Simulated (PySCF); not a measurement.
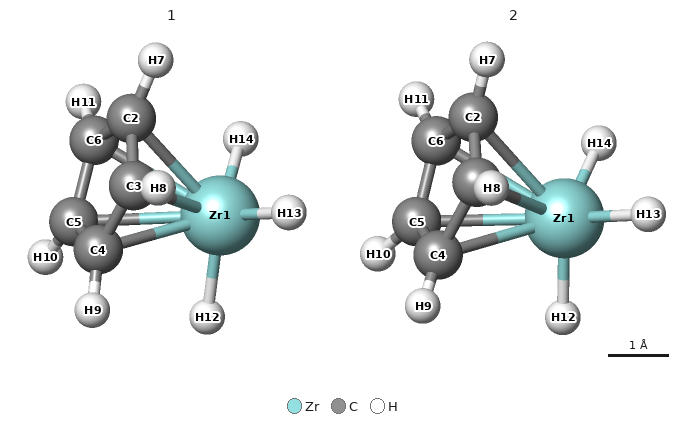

Two geometries of C₅H₈Zr, drawn at one scale. One is the start of a relaxation, the other its converged end. Style: ball-and-stick. Shown at a tilt.

Theory: PBE0-D3(BJ)/def2-SVP geometry optimisation, gas phase (PySCF 2.14.0, density-fitted response routines). 

> Which of the two is the end point?

Structure 1 is the relaxed one. The start comes from GFN2-xTB. Its atoms were then displaced at random by about 0.03 Å. The atom that moves furthest after the best rigid fit is H13 (0.32 Å). Largest moves by element: H 0.32 Å, Zr 0.12 Å, C 0.10 Å. Some distances before and after: Zr1–H13 2.019 → 1.863 Å, C3–C4 1.565 → 1.416 Å, Zr1–C3 2.599 → 2.483 Å, Zr1–C2 2.586 → 2.474 Å. Among the angles between lasting bonds that change: Zr1–C4–H9 131.1° → 117.7°, Zr1–C2–H7 127.5° → 117.5°, Zr1–C5–H10 126.9° → 118.1°. Over 9 geometry steps the energy falls by 24.9 kcal/mol.

Run time: the PBE0-D3(BJ)/def2-SVP geometry optimisation behind this (14 atoms in its input) needed 75 s of wall time on one thread of Intel Xeon 6975P-C, with a peak memory of 0.56 GiB. The host was shared with other jobs, which can slow a run.
